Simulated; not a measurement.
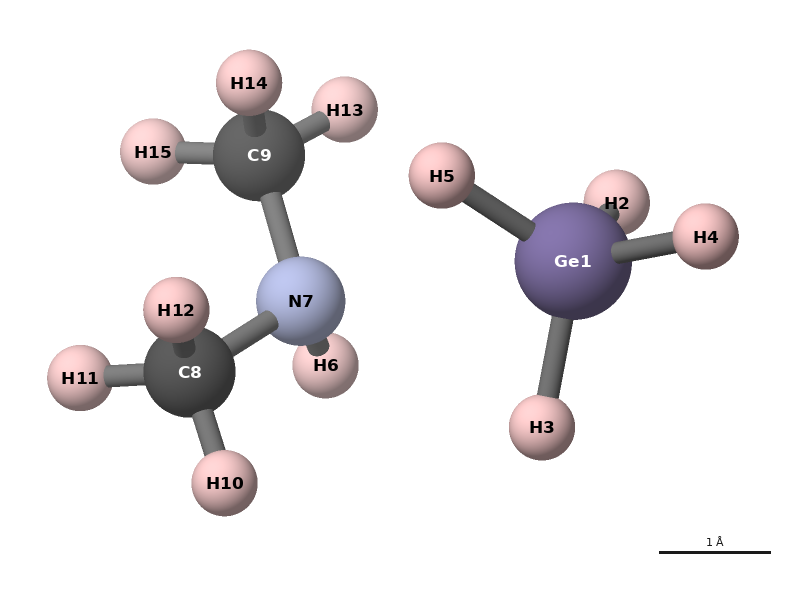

The atoms are numbered. The computed structure is the end point of a PBE0-D4/def2-TZVP optimisation.

How are the neighbours of atom 9 arranged?

C9 has 4 neighbours (N7 at 1.44, H13 at 1.09, H14 at 1.09, H15 at 1.10 Å); the arrangement is tetrahedral.

How are the neighbours of atom 1 arranged?

Ge1 has 4 neighbours (H2 at 1.53, H3 at 1.53, H4 at 1.55, H5 at 1.53 Å); the arrangement is tetrahedral.

What is the geometry at N7?

N7 has 3 neighbours (H6 at 1.01, C8 at 1.44, C9 at 1.44 Å); the arrangement is trigonal pyramidal.

What is the geometry at C8?

C8 has 4 neighbours (N7 at 1.44, H10 at 1.09, H11 at 1.10, H12 at 1.09 Å); the arrangement is tetrahedral.

Cost: a run of the PBE0-D4/def2-TZVP calculation behind this (15 atoms in its input) needed 91 s (wall time) on 8 threads of Arm Neoverse V2. The host was shared, so the time is rough. The program was a development build.
